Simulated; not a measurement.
**Monolayer of SnSe2, 3 atoms, biaxial strain +2.0 %**

Wanted: energy and frontier levels of the defect-free cell (PBEsol, HSE06 and r²SCAN).

Method: density functional theory, PAW datasets, plane waves.

**1. The starting cell**

3 atoms (1 Sn, 2 Se); a = 3.878 Å, b = 3.878 Å, c = 18.000 Å, α = 90.00°, β = 90.00°, γ = 120.00°.

Plan of the steps: (2) PBEsol relaxation at a 9×9×1 mesh, on 1 × data-centre GPU with 2 threads; (3) HSE06 single point at a 6×6×1 mesh, on 1 × data-centre GPU with 2 threads; (4) r²SCAN single point at a 6×6×1 mesh, on 1 × data-centre GPU with 2 threads.

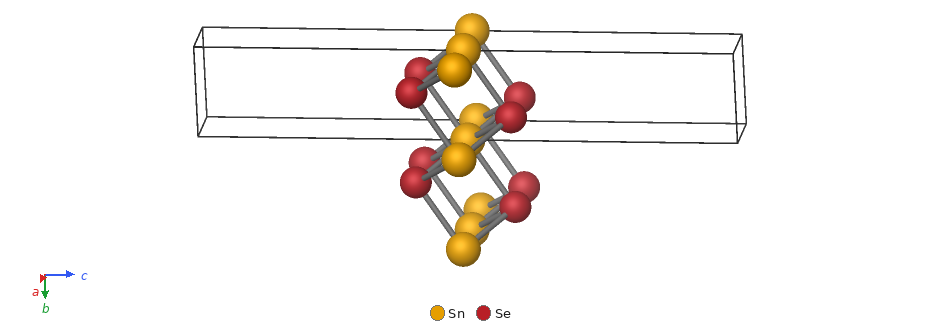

The starting cell, seen from the side, with c running across the picture (tin amber, selenium red). 2×2×1 cells are drawn. Atoms on faces are repeated.

**2. Relaxing the atoms with PBEsol**

Input file in.yaml:

```yaml
crystal:
  lattice:
    - [3.877524, 0.000000, 0.000000]
    - [-1.938762, 3.358034, 0.000000]
    - [0.000000, 0.000000, 18.000000]
  atoms:
    - { symbol: Sn, position: [0.000000, 0.000000, 0.500000] }
    - { symbol: Se, position: [0.333333, 0.666667, 0.588169] }
    - { symbol: Se, position: [0.666667, 0.333333, 0.411831] }
kpoints:
  mp_grid: { grid: [9, 9, 1] }
hamiltonian:
  xc: pbesol
scf:
  occupations: { method: fermi_dirac, width: 0.01 }
relax:
  f_tol: 0.03
  max_steps: 80
  escape_saddle: false
  adjacent_minimum: "off"
output:
  forces: true
  eigenvalues: true
  populations: true
```

The run is started by

```bash
$ dft run in.yaml --threads 2 --pin off --max-ram 30400MiB --runs-dir r --events-out ev --progress --plain --backend cuda --devices 0, --max-vram 18GiB
```

What it wrote:

```text
Pseudopotentials: kind: paw
Functional definition: PBEsol
  exchange = pbesol_x
  correlation = pbesol_c
Crystal: 3 atoms, lattice volume = 234.375 Å³
Basis set: ecut = 420 eV, 4645 PW (Γ), exchange–correlation on 54×54×250 points (8 copies of the dense FFT grid, shifted against one another)
Bands: 28, of which v1, the nominal top of the filled ones, is band 23 counted from 1 (22 counted from 0)
Symmetry: 12 space group operations
Space group: P-3m1 (ITA 164), of the structure as read, at distance tolerance 6.2e-5 Å
k-points: 12 of 81
Non-local potential: Sn, projectors of the file, l = 0: 2, l = 1: 2, l = 2: 2, l = 3: 2
Non-local potential: Se, projectors of the file, l = 0: 2, l = 1: 2, l = 2: 3, l = 3: 1
PAW form: soft (Blöchl's): semilocal exchange-correlation on the pseudo side does not see the compensation charge
PAW frozen core: Sn, regenerated for the run's functional, and the local potential with it (the file was generated under x = pbe(κ = 0.804, μ = 0.2195149727645171), c = pbe(β = 0.06672455060314922))
PAW frozen core: Se, regenerated for the run's functional, and the local potential with it (the file was generated under x = pbe(κ = 0.804, μ = 0.2195149727645171), c = pbe(β = 0.06672455060314922))
PAW one-centre angular grid: Sn, 590 points (default); XC on 64 Gauss nodes
PAW one-centre angular grid: Se, 590 points (default); XC on 64 Gauss nodes
Initial density: superposition of atomic densities (neutral atoms: chi_scale 0, normalization atom), corrected by the library's trained network
Initial wavefunctions: pseudopotential atomic-orbital guess
Functional: x = pbesol(κ = 0.804, μ = 0.12345679012345678), c = pbesol(β = 0.046)
SCF iter   1: F=—  HF=-16799.133489 eV  |F-HF|=—  |Δ(HF+E_count)|=         —  Δρ=1.43e-3  dr2=5.29e-3  ethr=1.77e-3  ⟨swp⟩=8.3  Hψ=1673  notcnv=0
preconditioner: auto → Resta (q_TF=auto, 2.080 Å⁻¹)  ε∞=2.0  [insulator: Δε(μ)=0.799 eV  Ē_g=9.531 eV  σ=0.010 eV  W_gap=1.00  n_scr=40 (ndim 8)  ℏωp=9.7 eV  f_vac=0.645  D(μ)=0.00/eV (n_scr^D=0)  ε∞_Penn≈2.0  vacuum switching on, ρ_ref=6.6e-3 e/Å³]
SCF iter   2: F=—  HF=-16799.131760 eV  |F-HF|=—  |Δ(HF+E_count)|=   1.73e-3  Δρ=7.12e-4  dr2=1.13e-3  ethr=1.15e-5  ⟨swp⟩=3.9  Hψ=847  notcnv=0  defer=12
SCF iter   3: F=—  HF=-16799.132107 eV  |F-HF|=—  |Δ(HF+E_count)|=   3.47e-4  Δρ=2.56e-4  dr2=1.17e-4  ethr=2.46e-6  ⟨swp⟩=2.8  Hψ=545  notcnv=0  defer=12
SCF iter   4: F=—  HF=-16799.132099 eV  |F-HF|=—  |Δ(HF+E_count)|=   7.37e-6  Δρ=1.02e-4  dr2=1.57e-5  ethr=2.53e-7  ⟨swp⟩=2.0  Hψ=513  notcnv=0  defer=12
iter 5 did not close the SCF: its close was put off for the readings that it lacked (scf_convergence_deferred on its scf_iter line)
SCF iter   5: F=-16799.132115 eV  HF=-16799.132116 eV  |F-HF|=6.76e-7  |Δ(HF+E_count)|=   1.67e-5  Δρ=1.64e-5  dr2=1.25e-6  ethr=3.41e-8  ⟨swp⟩=2.0  Hψ=491  notcnv=0  defer=12
SCF iter   6: F=-16799.132116 eV  HF=-16799.132116 eV  |F-HF|=7.40e-8  |Δ(HF+E_count)|=   8.07e-8  Δρ=5.81e-6  dr2=1.73e-7  ethr=2.71e-9  ⟨swp⟩=8.0  Hψ=1301  notcnv=0
SCF 1 converged in 6 iterations: F = -16799.132116 eV  dr2 = 1.73e-7
relax step   1: F+E_penalty+E_count = -16799.13211577 eV  Δ(F+E_penalty+E_count) = +0.000e0 eV  max|allowed force component| = 2.304e-1 eV/Å  Δτ_max = 0.0000 Å  (6 SCF iters, dr2 threshold 2.25e-5 eV, accepted)
Initial density: handed on by an earlier stage of this run
Initial wavefunctions: those handed on with the density
iter 1 solved again at ethr=1.97e-5 eV; its pass at ethr=3.10e-3 eV (dr2=9.06e-3 eV) is discarded
SCF iter   1: F=—  HF=-16799.116996 eV  |F-HF|=—  |Δ(HF+E_count)|=         —  Δρ=2.04e-3  dr2=9.48e-3  ethr=1.97e-5  ⟨swp⟩=2.5  Hψ=1355  notcnv=0  defer=12
preconditioner: auto → Resta (q_TF=auto, 2.080 Å⁻¹)  ε∞=2.0  [insulator: Δε(μ)=1.023 eV  Ē_g=9.773 eV  σ=0.010 eV  W_gap=1.00  n_scr=40 (ndim 8)  ℏωp=9.7 eV  f_vac=0.653  D(μ)=0.00/eV (n_scr^D=0)  ε∞_Penn≈2.0  vacuum switching on, ρ_ref=6.9e-3 e/Å³]
SCF iter   2: F=—  HF=-16799.114322 eV  |F-HF|=—  |Δ(HF+E_count)|=   2.67e-3  Δρ=9.38e-4  dr2=1.97e-3  ethr=1.97e-5  ⟨swp⟩=2.0  Hψ=432  notcnv=0  defer=12
SCF iter   3: F=—  HF=-16799.113828 eV  |F-HF|=—  |Δ(HF+E_count)|=   4.94e-4  Δρ=1.45e-4  dr2=5.32e-5  ethr=4.29e-6  ⟨swp⟩=2.0  Hψ=468  notcnv=0  defer=12
SCF iter   4: F=—  HF=-16799.113826 eV  |F-HF|=—  |Δ(HF+E_count)|=   2.29e-6  Δρ=5.28e-5  dr2=7.07e-6  ethr=1.16e-7  ⟨swp⟩=2.0  Hψ=600  notcnv=0  defer=12
SCF iter   5: F=-16799.113830 eV  HF=-16799.113830 eV  |F-HF|=2.88e-8  |Δ(HF+E_count)|=   3.47e-6  Δρ=8.12e-6  dr2=4.28e-7  ethr=7.21e-9  ⟨swp⟩=11.8  Hψ=1545  notcnv=0
SCF 2 converged in 5 iterations: F = -16799.113830 eV  dr2 = 4.28e-7
relax step   2: F+E_penalty+E_count = -16799.11382961 eV  Δ(F+E_penalty+E_count) = +1.829e-2 eV  max|allowed force component| = 4.779e-1 eV/Å  Δτ_max = 0.0767 Å  (5 SCF iters, dr2 threshold 3.32e-6 eV, rejected (line search))
SCF iter   1: F=—  HF=-16799.139537 eV  |F-HF|=—  |Δ(HF+E_count)|=         —  Δρ=1.41e-3  dr2=4.40e-3  ethr=9.62e-5  ⟨swp⟩=4.7  Hψ=906  notcnv=0  defer=12
preconditioner: auto → Resta (q_TF=auto, 2.080 Å⁻¹)  ε∞=2.0  [insulator: Δε(μ)=0.884 eV  Ē_g=9.609 eV  σ=0.010 eV  W_gap=1.00  n_scr=40 (ndim 8)  ℏωp=9.7 eV  f_vac=0.646  D(μ)=0.00/eV (n_scr^D=0)  ε∞_Penn≈2.0  vacuum switching on, ρ_ref=6.7e-3 e/Å³]
SCF iter   2: F=—  HF=-16799.138209 eV  |F-HF|=—  |Δ(HF+E_count)|=   1.33e-3  Δρ=6.50e-4  dr2=9.43e-4  ethr=9.57e-6  ⟨swp⟩=2.3  Hψ=558  notcnv=0  defer=12
SCF iter   3: F=—  HF=-16799.138009 eV  |F-HF|=—  |Δ(HF+E_count)|=   2.00e-4  Δρ=9.27e-5  dr2=1.91e-5  ethr=2.05e-6  ⟨swp⟩=2.0  Hψ=468  notcnv=0  defer=12
SCF iter   4: F=—  HF=-16799.138036 eV  |F-HF|=—  |Δ(HF+E_count)|=   2.70e-5  Δρ=3.11e-5  dr2=2.61e-6  ethr=4.15e-8  ⟨swp⟩=2.0  Hψ=600  notcnv=0  defer=12
SCF iter   5: F=—  HF=-16799.138037 eV  |F-HF|=—  |Δ(HF+E_count)|=   8.23e-7  Δρ=7.20e-6  dr2=3.66e-7  ethr=5.68e-9  ⟨swp⟩=2.0  Hψ=600  notcnv=0  defer=12
SCF iter   6: F=-16799.138037 eV  HF=-16799.138037 eV  |F-HF|=5.04e-8  |Δ(HF+E_count)|=   1.09e-8  Δρ=2.97e-6  dr2=2.63e-8  ethr=2.17e-10  ⟨swp⟩=11.6  Hψ=1454  notcnv=0
SCF 3 converged in 6 iterations: F = -16799.138037 eV  dr2 = 2.63e-8
relax step   3: F+E_penalty+E_count = -16799.13803657 eV  Δ(F+E_penalty+E_count) = -5.921e-3 eV  max|allowed force component| = 1.228e-2 eV/Å  Δτ_max = 0.0243 Å  (6 SCF iters, accepted)
SCF converged after 6 iterations
Free energy (F): -16799.138037 eV
Harris-Foulkes:  -16799.138037 eV  (|F-HF|=5.04e-8)
Internal energy: -16799.138037 eV  (E = F + TS)
E sigma→0 (E₀):  -16799.138037 eV
Fermi energy:    -1.115440 eV
--- Per-component energies (eV) ---
  E_band       = -1291.301654
  E_kinetic    = 423.783489
  E_local      = -29420.901488  (includes V_loc(G=0)·N_el)
  E_nonlocal   = -1214.539616
  E_hartree    = 14568.705814
  E_xc         = -583.694923
  E_vxc        = -290.547037  (∫ρ·V_xc dr)
  E_paw        = -7805.498117  (= ΣΔE_a)
  E_vpaw       = 73.495291  (= ΣTr[D̂ρ^β])
  E_aug_tail   = -0.001214  (compensation charges beyond the density's cutoff)
  E_ewald      = 7230.706278
  E_core_change = 2.301741  (= ΣΔE_core)
  E_smearing   = -0.000000  (= −TS)
  E_closure    = 0.000000  (closes the sum)
  Σ components = -16799.138037   (vs F -16799.138037, Δ=0.00e0)
--- Forces (eV/Å), atoms counted from 1 ---
  atom   1  Sn     0.00000000     0.00000000     0.00000000
  atom   2  Se    -0.00000000    -0.00000000    -0.01228449
  atom   3  Se     0.00000000     0.00000000     0.01228449
  max |Σ_I F_I| component: 0.00e0 eV/Å
--- Band table (eV; the first three rows and the last of 12) ---
  k-point 0: bands = ["-48.1906", "-48.1906", "-48.1906", "-48.1906", "-48.1511", "-48.1511", "-48.1508", "-48.1508", "-48.1364", "-48.1363", "-22.5348", "-22.5348", "-22.5030", "-22.4920", "-22.4920", "-14.9283", "-13.5774", "-6.9938", "-2.4422", "-2.0562", "-2.0562", "-1.6565", "-1.6565", "-0.0608", "1.3615", "2.9753", "2.9753", "4.1954"]
  k-point 1: bands = ["-48.1906", "-48.1906", "-48.1906", "-48.1905", "-48.1511", "-48.1511", "-48.1509", "-48.1508", "-48.1364", "-48.1363", "-22.5395", "-22.5311", "-22.5002", "-22.4943", "-22.4914", "-14.8151", "-13.5018", "-7.0452", "-3.0205", "-2.4309", "-2.3947", "-2.2226", "-1.5556", "0.5045", "2.0012", "2.8761", "3.2569", "4.4406"]
  k-point 2: bands = ["-48.1906", "-48.1906", "-48.1904", "-48.1904", "-48.1511", "-48.1511", "-48.1509", "-48.1508", "-48.1363", "-48.1362", "-22.5530", "-22.5234", "-22.5015", "-22.4903", "-22.4881", "-14.4913", "-13.3093", "-7.3083", "-4.3183", "-3.1562", "-3.0121", "-2.2408", "-1.5950", "0.4363", "2.4048", "3.8222", "3.8236", "4.6414"]
  k-point 11: bands = ["-48.1904", "-48.1903", "-48.1903", "-48.1903", "-48.1513", "-48.1511", "-48.1511", "-48.1509", "-48.1361", "-48.1361", "-22.5503", "-22.5503", "-22.4900", "-22.4900", "-22.4759", "-13.1082", "-13.1082", "-8.6333", "-5.1025", "-5.1025", "-4.6930", "-2.2469", "-2.2469", "0.3875", "3.8825", "3.8825", "5.0812", "6.4228"]
--- Relaxed structure (3 steps of the walk, 2 accepted, 0 SCFs on fresh bases) ---
  F+E_penalty+E_count = -16799.13803657 eV   max|allowed force component| = 1.228e-2 eV/Å
  atoms:
    - { symbol: Sn, position: [-8.596805195841535e-35, -6.372544377854696e-36, 0.5] }
    - { symbol: Se, position: [0.33333333333333337, 0.6666666666666667, 0.586819605116907] }
    - { symbol: Se, position: [0.6666666666666666, 0.33333333333333337, 0.413180394883093] }
--- Löwdin populations: 3 sites ---
  site symbol       q [e]
     0     Sn     13.3717
     1     Se     16.2511
     2     Se     16.2511
  spilling = 0.002740 (of n_electrons = 46.000000)
```

Run time: 12 s. Hardware: 1 × data-centre GPU with 2 threads, shared host; peak host memory 1.2 GiB.

Step by step:

```tsv
accepted step	energy change (eV)	largest force component (eV/Å)	SCF cycles
1	0.000	0.230	6
2	-0.006	0.012	6
```

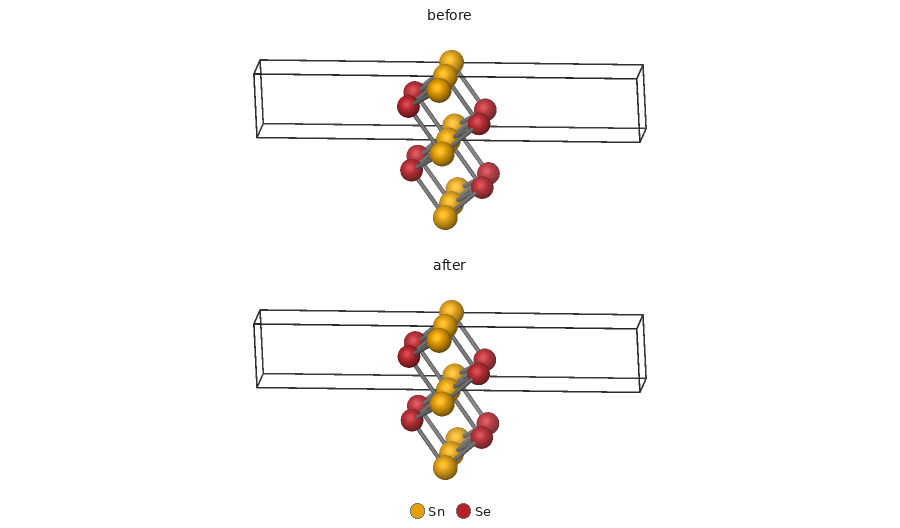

The cell before and after the relaxation. 2×2×1 cells are drawn.

Top filled level -1.556 eV, lowest empty level -0.676 eV: 0.88 eV apart at a 9×9×1 mesh.

The top filled level lies 6.17 eV and the lowest empty level 5.29 eV below the vacuum level.

(Continued in part 2 of 2.)
